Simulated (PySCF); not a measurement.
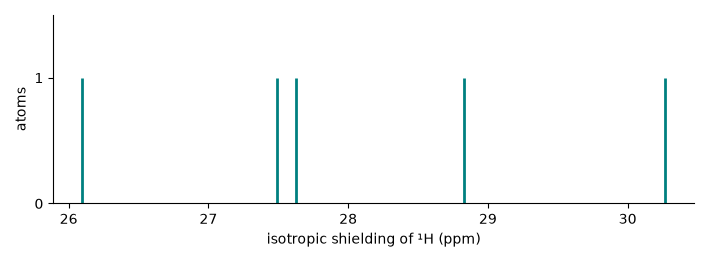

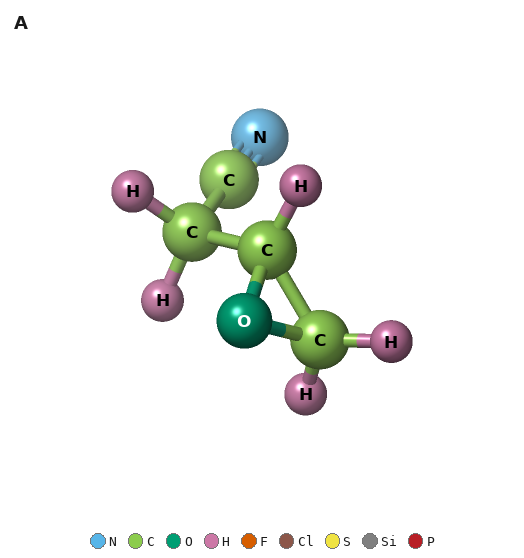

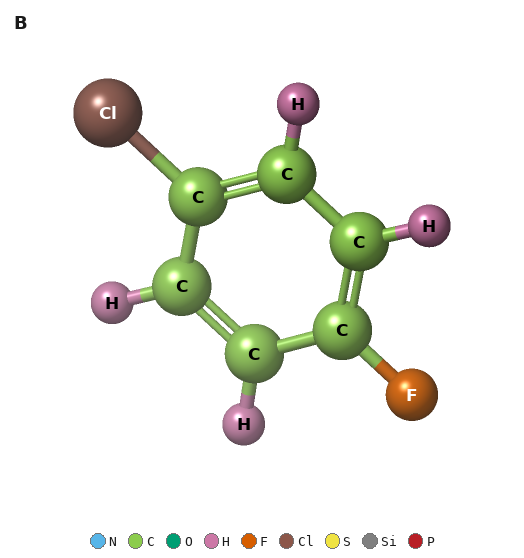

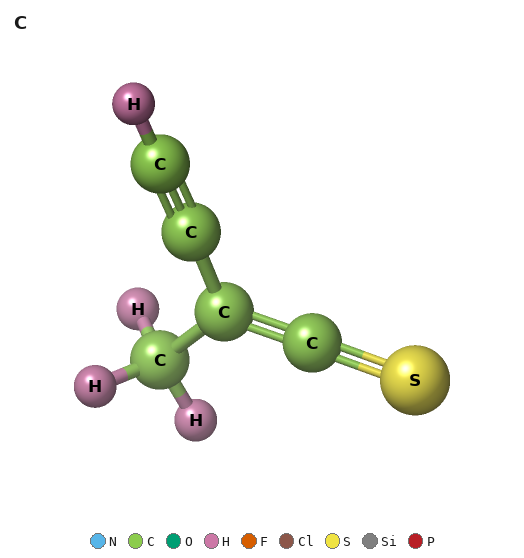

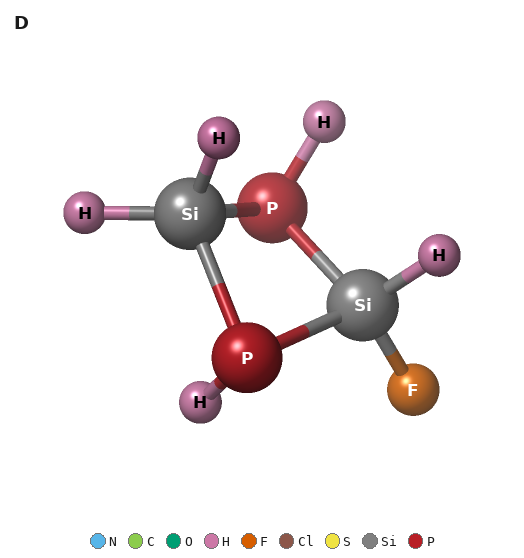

The sticks are computed shieldings of one of the molecules, for one fixed geometry (PBE0-D3(BJ)/def2-SVP) with near-equal lines merged to their mean. Low shielding means a high chemical shift. Method: GIAO HF/pcSseg-2 NMR shielding, non-relativistic, gas phase (PySCF 2.14.0).

Which molecule gives this pattern?

Answer. D, `F[SiH]1P[SiH2]P1`. Its 5 H atoms give lines at 26.10, 27.49, 27.63, 28.83, 30.27 ppm.

Time and hardware: 4 timed runs behind this (HF/pcSseg-2 NMR shielding; inputs of 10 to 12 atoms) took 18 to 37 s of wall time each, on one thread (processor not recorded).
